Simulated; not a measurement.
# Bond angles in 76SiO₂–24MgO (mol %) glass

A 76SiO₂–24MgO (mol %) glass at 2.39 g/cm³. 94 atoms were melted at 4000 K with the pair potential of Pedone and co-workers (2006) and cooled to 300 K at 50 K/ps. After that cell and atoms were relaxed with revPBE, which took the density from 2.49 to 2.39 g/cm³.

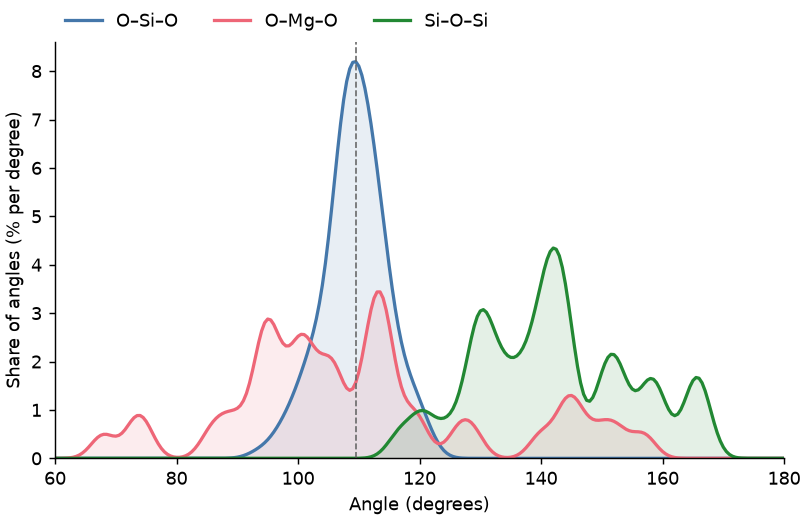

The O–Si–O angles average 109.4° with a standard deviation of 5.1°; every Si atom has four neighbours, and a regular tetrahedron has 109.5° (dashed). The O–Mg–O angles average 110.0° with a standard deviation of 21.2°; 6 of the 8 Mg atoms have four neighbours and 2 three, counted to 2.5 Å. The Si–O–Si angles average 142.2° with a standard deviation of 12.8°. The curves are smoothed by 2°.

Values given without a source come from calculations.

The run (cell relaxation, revPBE, Mg4Si13O30, 94 atoms, k-mesh 1×1×1, cutoff 420 eV) took 97 s on 4 threads of Intel Xeon 6975P-C (Granite Rapids), shared host.
